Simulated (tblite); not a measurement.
**C$_{6}$H$_{12}$O$_{2}$: geometry relaxation (part 1 of 2)**

- system: C$_{6}$H$_{12}$O$_{2}$, SMILES CCCCC(=O)OC
- method: GFN2-xTB geometry optimisation, gas phase (tblite 0.8.0)

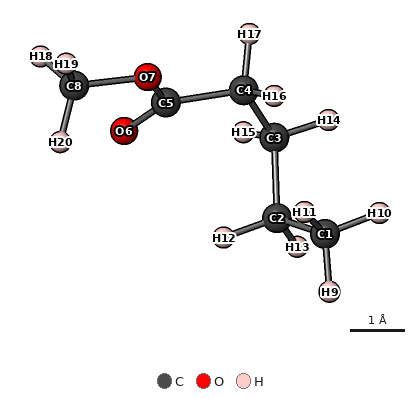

*The starting structure (ball-and-stick view, seen at a tilt; atoms are numbered from 1 in the order of the input).*

The input:
```
{"job": {"xc": "GFN2-xTB", "basis": "xTB", "kind": "relax"}, "charge": 0, "multiplicity": 1}
C     -2.345300     1.001600    -0.144000
C     -1.721200    -0.136400    -0.924000
C     -1.119200    -1.238300    -0.013000
C      0.021900    -0.772700     0.872700
C      1.260100    -0.394800     0.113800
O      1.524400    -0.760300    -1.031500
O      2.056100     0.402400     0.877400
C      3.272600     0.811700     0.247500
H     -2.848000     1.687300    -0.834100
H     -3.106400     0.633200     0.569100
H     -1.609900     1.579100     0.408600
H     -0.952200     0.254500    -1.584600
H     -2.487900    -0.595600    -1.542600
H     -1.922700    -1.640300     0.615000
H     -0.792400    -2.052000    -0.651800
H     -0.296500     0.063300     1.516900
H      0.305800    -1.599400     1.551900
H      3.882700    -0.069200     0.001800
H      3.819400     1.444300     0.947200
H      3.053600     1.392400    -0.650400
```

The first line tells a small driver script what to run in tblite; the rest is the geometry in Å.

Run as:
```bash
OMP_NUM_THREADS=1 python <driver script> task.json out
```

Log:
```
step      E/eV     max force
  0    -737.66081    2.375
  1    -737.69866    2.682
  2    -737.73607    0.333
  3    -737.74025    0.216
  4    -737.74552    0.162
  5    -737.74777    0.142
  6    -737.75005    0.090
  7    -737.75076    0.050
  8    -737.75127    0.065
  9    -737.75165    0.058
 10    -737.75200    0.053
 11    -737.75232    0.038
 12    -737.75232    0.038
 13    -737.75248    0.032
 14    -737.75281    0.038
 15    -737.75289    0.050
 16    -737.75305    0.048
 17    -737.75334    0.029
 18    -737.75349    0.029
 19    -737.75372    0.033
 20    -737.75389    0.034
 21    -737.75405    0.032
 22    -737.75418    0.029
 23    -737.75431    0.027
 24    -737.75441    0.020
 25    -737.75448    0.020
 26    -737.75452    0.019
 27    -737.75455    0.019
 28    -737.75459    0.018
 29    -737.75464    0.018
 30    -737.75471    0.021
 31    -737.75479    0.024
 32    -737.75486    0.020
 33    -737.75492    0.021
 34    -737.75497    0.017
 35    -737.75501    0.014
 36    -737.75504    0.015
 37    -737.75509    0.020
 38    -737.75517    0.030
 39    -737.75528    0.035
 40    -737.75540    0.027
 41    -737.75552    0.025
 42    -737.75560    0.025
 43    -737.75568    0.027
 44    -737.75578    0.024
 45    -737.75589    0.032
 46    -737.75603    0.034
 47    -737.75620    0.036
 48    -737.75636    0.036
 49    -737.75653    0.028
 50    -737.75671    0.033
 51    -737.75693    0.033
 52    -737.75721    0.040
 53    -737.75748    0.043
 54    -737.75770    0.031
 55    -737.75785    0.089
 56    -737.75793    0.052
 57    -737.75805    0.021
 58    -737.75811    0.016
 59    -737.75820    0.016
 60    -737.75828    0.016
 61    -737.75839    0.020
 62    -737.75846    0.023
 63    -737.75857    0.022
 64    -737.75867    0.028
 65    -737.75877    0.023
 66    -737.75883    0.018
 67    -737.75888    0.017
 68    -737.75894    0.021
 69    -737.75903    0.040
 70    -737.75912    0.024
 71    -737.75919    0.022
 72    -737.75925    0.017
 73    -737.75930    0.020
 74    -737.75936    0.024
 75    -737.75941    0.016
 76    -737.75944    0.013
 77    -737.75947    0.012
 78    -737.75951    0.014
 79    -737.75954    0.013
 80    -737.75956    0.011
 81    -737.75957    0.009
 82    -737.75959    0.010
 83    -737.75960    0.011
 84    -737.75961    0.007
 85    -737.75962    0.008
 86    -737.75963    0.009
 87    -737.75965    0.009
 88    -737.75967    0.015
 89    -737.75969    0.014
 90    -737.75971    0.012
 91    -737.75972    0.008
 92    -737.75973    0.008
 93    -737.75974    0.006
 94    -737.75975    0.008
 95    -737.75976    0.007
 96    -737.75977    0.006
 97    -737.75977    0.007
 98    -737.75978    0.009
 99    -737.75979    0.011
100    -737.75981    0.010
101    -737.75982    0.010
102    -737.75984    0.011
103    -737.75985    0.017
104    -737.75988    0.016
105    -737.75991    0.017
106    -737.75995    0.016
107    -737.75999    0.020
108    -737.76005    0.024
109    -737.76013    0.028
110    -737.76022    0.022
111    -737.76027    0.070
112    -737.76030    0.028
113    -737.76035    0.013
114    -737.76037    0.014
115    -737.76043    0.014
116    -737.76046    0.010
117    -737.76048    0.010
118    -737.76051    0.011
119    -737.76056    0.014
120    -737.76062    0.018
121    -737.76068    0.020
122    -737.76075    0.020
123    -737.76084    0.025
124    -737.76096    0.029
125    -737.76110    0.031
126    -737.76123    0.026
127    -737.76132    0.019
128    -737.76136    0.016
129    -737.76138    0.016
130    -737.76141    0.022
131    -737.76145    0.014
132    -737.76152    0.016
133    -737.76156    0.018
134    -737.76162    0.017
135    -737.76169    0.017
136    -737.76176    0.016
137    -737.76183    0.027
138    -737.76189    0.020
139    -737.76195    0.025
140    -737.76202    0.031
141    -737.76210    0.018
142    -737.76216    0.022
143    -737.76224    0.017
144    -737.76232    0.018
145    -737.76232    0.032
146    -737.76240    0.017
147    -737.76244    0.019
148    -737.76254    0.014
149    -737.76259    0.015
150    -737.76267    0.020
151    -737.76276    0.022
152    -737.76290    0.028
153    -737.76303    0.029
154    -737.76315    0.040
155    -737.76323    0.029
156    -737.76339    0.061
157    -737.76350    0.028
158    -737.76364    0.020
159    -737.76378    0.021
160    -737.76391    0.041
161    -737.76392    0.043
162    -737.76408    0.039
163    -737.76417    0.035
164    -737.76434    0.024
165    -737.76438    0.020
166    -737.76446    0.022
167    -737.76453    0.029
168    -737.76458    0.015
169    -737.76460    0.010
170    -737.76463    0.010
171    -737.76465    0.010
172    -737.76467    0.012
173    -737.76469    0.010
174    -737.76470    0.009
175    -737.76472    0.007
176    -737.76473    0.006
177    -737.76473    0.004
178    -737.76474    0.004
179    -737.76474    0.005
180    -737.76475    0.005
181    -737.76475    0.004
182    -737.76475    0.004
```

Trajectory as extended XYZ (Å, eV, eV/Å), 12 frames, from step=0 to step=182:
```
20
Properties=species:S:1:pos:R:3:forces:R:3 step=0 energy=-737.66081
C    -2.3453    1.0016   -0.1440   -0.6400   0.2460   0.2420
C    -1.7212   -0.1364   -0.9240    0.3040  -0.3980   0.4630
C    -1.1192   -1.2383   -0.0130   -0.6730   0.2210  -0.4070
C     0.0219   -0.7727    0.8727   -0.1160  -0.0890   0.6350
C     1.2601   -0.3948    0.1138    0.5530  -0.2110  -1.5140
O     1.5244   -0.7603   -1.0315   -0.2230   0.8400   2.2100
O     2.0561    0.4024    0.8774   -0.0230  -0.4020  -0.9230
C     3.2726    0.8117    0.2475    0.0750  -0.0880   0.1890
H    -2.8480    1.6873   -0.8341    0.0780  -0.1030   0.1380
H    -3.1064    0.6332    0.5691    0.3900   0.1180  -0.3280
H    -1.6099    1.5791    0.4086    0.0540  -0.0430   0.0180
H    -0.9522    0.2545   -1.5846    0.1520  -0.0170  -0.0380
H    -2.4879   -0.5956   -1.5426   -0.0700  -0.1110  -0.0890
H    -1.9227   -1.6403    0.6150    0.0830   0.1260   0.0310
H    -0.7924   -2.0520   -0.6518    0.2430  -0.0950  -0.1180
H    -0.2965    0.0633    1.5169    0.2130  -0.2220  -0.2460
H     0.3058   -1.5994    1.5519   -0.0470   0.2650  -0.2120
H     3.8827   -0.0692    0.0018   -0.1870   0.2220  -0.0780
H     3.8194    1.4443    0.9472   -0.1710  -0.0980   0.1040
H     3.0536    1.3924   -0.6504    0.0060  -0.1640  -0.0790
20
Properties=species:S:1:pos:R:3:forces:R:3 step=16 energy=-737.75305
C    -2.3519    1.0081   -0.1395    0.0070  -0.0100   0.0030
C    -1.7145   -0.1415   -0.9120    0.0090  -0.0070  -0.0030
C    -1.1355   -1.2376   -0.0162    0.0140   0.0060   0.0150
C     0.0113   -0.7719    0.8799    0.0150   0.0080   0.0120
C     1.2492   -0.3880    0.1043    0.0200  -0.0140  -0.0410
O     1.5287   -0.7425   -1.0095   -0.0210   0.0060   0.0150
O     2.0446    0.4008    0.8459   -0.0120   0.0140  -0.0140
C     3.2657    0.8075    0.2423   -0.0150  -0.0050  -0.0020
H    -2.8488    1.6895   -0.8265    0.0100  -0.0020   0.0080
H    -3.0929    0.6317    0.5629    0.0000  -0.0030   0.0040
H    -1.6066    1.5743    0.4137   -0.0030   0.0010   0.0010
H    -0.9286    0.2427   -1.5634    0.0210   0.0050   0.0120
H    -2.4742   -0.5997   -1.5492    0.0030   0.0070  -0.0150
H    -1.9285   -1.6378    0.6196   -0.0020  -0.0100  -0.0130
H    -0.7652   -2.0436   -0.6528   -0.0120   0.0050   0.0110
H    -0.2777    0.0686    1.5098   -0.0140   0.0100  -0.0010
H     0.3045   -1.5892    1.5451    0.0010  -0.0010   0.0040
H     3.8723   -0.0637   -0.0145   -0.0130   0.0070   0.0030
H     3.7776    1.4270    0.9748   -0.0160  -0.0110  -0.0080
H     3.0649    1.3760   -0.6684    0.0090  -0.0060   0.0080
20
Properties=species:S:1:pos:R:3:forces:R:3 step=33 energy=-737.75492
C    -2.3439    1.0029   -0.1336   -0.0060   0.0000   0.0000
C    -1.6971   -0.1382   -0.9109    0.0060   0.0000   0.0030
C    -1.1375   -1.2423   -0.0136    0.0020  -0.0010   0.0040
C     0.0055   -0.7726    0.8841    0.0110   0.0020  -0.0010
C     1.2382   -0.3866    0.1009    0.0200  -0.0040  -0.0030
O     1.5209   -0.7545   -1.0074   -0.0090  -0.0130   0.0000
O     2.0250    0.4212    0.8301    0.0020   0.0070   0.0110
C     3.2544    0.8103    0.2327   -0.0060   0.0000  -0.0020
H    -2.8387    1.6886   -0.8171    0.0000   0.0070  -0.0070
H    -3.0876    0.6181    0.5613   -0.0090  -0.0060   0.0010
H    -1.6057    1.5683    0.4297    0.0030  -0.0030  -0.0020
H    -0.8931    0.2509   -1.5370   -0.0040   0.0070  -0.0090
H    -2.4440   -0.5840   -1.5718    0.0070   0.0070   0.0020
H    -1.9369   -1.6382    0.6163   -0.0080  -0.0020  -0.0010
H    -0.7685   -2.0515   -0.6461    0.0040   0.0040  -0.0010
H    -0.2904    0.0704    1.5074    0.0090  -0.0020   0.0070
H     0.3040   -1.5849    1.5528   -0.0020   0.0000   0.0020
H     3.8503   -0.0703   -0.0158   -0.0020  -0.0010   0.0000
H     3.7696    1.4257    0.9659   -0.0120  -0.0050  -0.0020
H     3.0702    1.3775   -0.6818   -0.0080   0.0010  -0.0030
20
Properties=species:S:1:pos:R:3:forces:R:3 step=49 energy=-737.75653
C    -2.3449    1.0041   -0.1311    0.0010   0.0100   0.0090
C    -1.6660   -0.1170   -0.9093   -0.0070   0.0030  -0.0040
C    -1.1333   -1.2324   -0.0110   -0.0030  -0.0110  -0.0010
C     0.0050   -0.7860    0.9036    0.0000  -0.0110   0.0100
C     1.2443   -0.4190    0.1235   -0.0050   0.0050  -0.0110
O     1.5469   -0.8417   -0.9603    0.0150   0.0020   0.0230
O     2.0047    0.4423    0.8172    0.0070  -0.0110  -0.0170
C     3.2287    0.8235    0.2048    0.0020   0.0030  -0.0070
H    -2.8165    1.7079   -0.8127   -0.0020  -0.0090  -0.0110
H    -3.1103    0.5985    0.5276   -0.0160   0.0050  -0.0090
H    -1.6296    1.5554    0.4736    0.0160   0.0040   0.0050
H    -0.8459    0.2858   -1.5051    0.0010   0.0140   0.0040
H    -2.3875   -0.5574   -1.6004   -0.0180   0.0140  -0.0110
H    -1.9492   -1.6211    0.6015    0.0020  -0.0180   0.0070
H    -0.7600   -2.0406   -0.6419   -0.0150  -0.0140  -0.0110
H    -0.2782    0.0557    1.5342    0.0000   0.0040  -0.0060
H     0.2833   -1.6130    1.5620    0.0120  -0.0040   0.0250
H     3.8176   -0.0620   -0.0440    0.0070   0.0160   0.0050
H     3.7529    1.4450    0.9262   -0.0050  -0.0060  -0.0020
H     3.0329    1.3827   -0.7125    0.0090   0.0030   0.0010
20
Properties=species:S:1:pos:R:3:forces:R:3 step=66 energy=-737.75883
C    -2.3478    1.0125   -0.1196    0.0010  -0.0020  -0.0090
C    -1.6206   -0.0820   -0.8929    0.0030  -0.0060  -0.0030
C    -1.1311   -1.2295   -0.0089    0.0010  -0.0030   0.0020
C     0.0067   -0.8211    0.9261   -0.0060   0.0000   0.0040
C     1.2638   -0.4917    0.1558   -0.0110   0.0030   0.0010
O     1.6239   -1.0206   -0.8616    0.0010  -0.0100  -0.0040
O     1.9631    0.4728    0.7720    0.0010   0.0090  -0.0090
C     3.1839    0.8541    0.1530    0.0080   0.0040   0.0020
H    -2.7580    1.7453   -0.8104   -0.0010   0.0170   0.0040
H    -3.1686    0.5931    0.4586    0.0050  -0.0110   0.0000
H    -1.6763    1.5313    0.5601    0.0010  -0.0090   0.0010
H    -0.7695    0.3486   -1.4235    0.0030  -0.0060  -0.0070
H    -2.2984   -0.4953   -1.6429   -0.0150   0.0100   0.0030
H    -1.9646   -1.6113    0.5842    0.0050  -0.0010   0.0040
H    -0.7682   -2.0355   -0.6492   -0.0040   0.0000  -0.0020
H    -0.2616    0.0329    1.5461    0.0060   0.0020   0.0060
H     0.2521   -1.6548    1.5896   -0.0070  -0.0020   0.0010
H     3.7780   -0.0296   -0.0883    0.0000   0.0060  -0.0020
H     3.7064    1.4864    0.8658    0.0000   0.0060   0.0070
H     2.9818    1.4053   -0.7680    0.0080  -0.0060   0.0010
```

Cost: the GFN2-xTB geometry optimisation behind this (20 atoms in its input) took 1.5 s of wall time on one thread of Intel Xeon Platinum 8223CL. The host was shared with other jobs.
